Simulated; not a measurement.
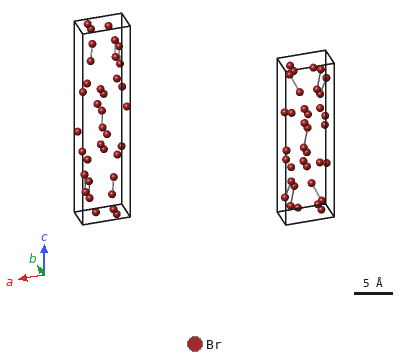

Two geometries of solid Br (built on the alpha-boron_166 type) (coarse preliminary run), drawn at one scale. One is the start of a relaxation, the other its converged end. A ball-and-stick model of the conventional cell (3 times the calculation's cell), seen from a free direction. Lengths and directions refer to the drawn axes.

Method: DFT PBE, scalar-relativistic, plane waves, PAW. (plane-wave cutoff 420 eV; k-point mesh 3 × 3 × 3; occupations gaussian; smearing width 0.1 eV; no spin polarisation; cell and atoms relaxed; force threshold 0.04 eV/Å; at most 70 steps)

Which geometry has the lower energy?

Answer. The left one is the relaxed one. Case: alpha-boron type (R-3m, No. 166). The largest moves relative to the cell, 0.85 Å, are those of Br atoms. The drawn cell changes as follows: a = b 8.183 → 8.024 Å (−1.9 %), c 20.932 → 26.004 Å (+24.2 %); the volume changes by +19.5 %. Among the contacts that change: Br–Br 2.918 → 4.212 Å, Br–Br 3.007 → 4.251 Å, Br–Br 2.780 → 2.353 Å, Br–Br 3.350 → 2.989 Å. The space group stays R-3m (No. 166). Over 9 accepted moves (11 points after the start) the energy falls by 6.538 eV per cell of the calculation. Largest force component: 1.3 eV/Å at the start, 0.04 eV/Å at the end. Pressure: 3.95 GPa at the start and 0.06 GPa at the end. At 2 points the geometry stayed and the basis and grid were re-selected for the new cell (energy shift of 68.7 meV per cell of the calculation at most each time). The run took of the order of 2.6 core-minutes on a shared host.
